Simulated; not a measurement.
Input

```
crystal:
  periodic: [false, false, false]
  atoms:
    - {symbol: Si, position_ang: [-0.040095, -0.180853, 0.789208]}
    - {symbol: H, position_ang: [-0.900687, -0.025798, -1.831412]}
    - {symbol: C, position_ang: [0.750759, 0.951088, -0.295160]}
    - {symbol: H, position_ang: [-0.029582, 0.383689, -1.331911]}
    - {symbol: O, position_ang: [0.725735, -1.171273, 1.808690]}
    - {symbol: O, position_ang: [-1.480241, -0.573400, 0.273425]}
    - {symbol: H, position_ang: [1.834822, 1.011229, -0.346693]}
    - {symbol: H, position_ang: [0.273838, 1.930582, -0.324178]}
    - {symbol: H, position_ang: [0.264712, -1.969906, 2.082896]}
    - {symbol: H, position_ang: [-1.399260, -0.355359, -0.824866]}
basis:
  gaussian: {orbitals: def2-TZVPP}
hamiltonian: {xc: pbe0, dispersion: d4}
output: {orbitals: {seedname: orbitals}}
```

Command:

```sh
dft run in.yaml --threads 4 --pin off --events-out ev --progress --plain --max-ram 9574MiB
```

A transition-state structure; geometry: PBE0-D4/def2-TZVP.

Method: RKS PBE0-D4/def2-TZVPP.

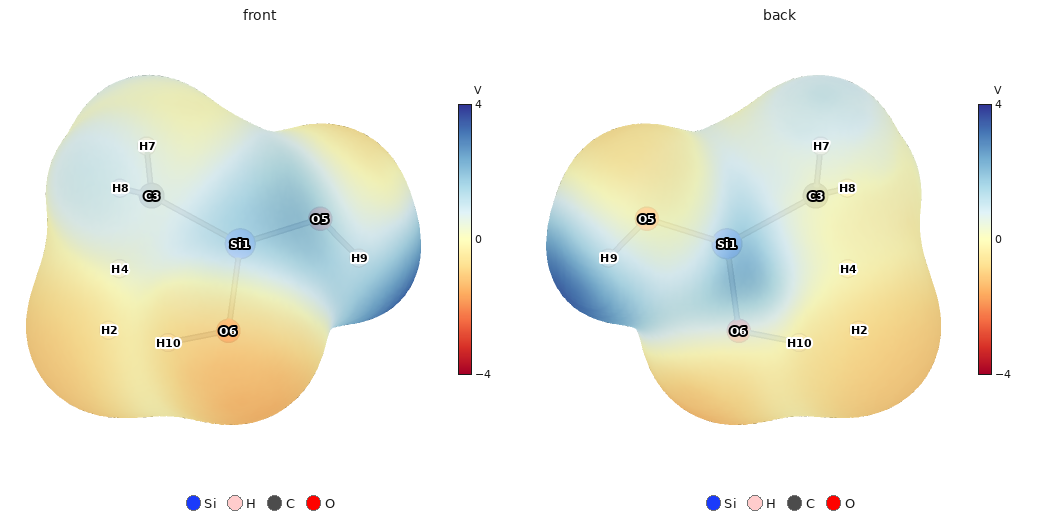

CH$_{4}$O$_{2}$Si···H···H. The molecular electrostatic potential painted on the density surface at 0.002 e/bohr³, seen from the front and from behind; red is negative and blue positive.

Where is the surface potential most negative and most positive?

The most negative region (about −1.4 V) lies over O6, the most positive (about +3.3 V) over H9. O6 is a likely acceptor of a hydrogen bond.

Run time: the PBE0-D4/def2-TZVPP run behind this (10 atoms in its input) took 1.6 s of wall time on 4 threads of Arm Neoverse V2. The host was shared, so the time is rough. The program was a development build.
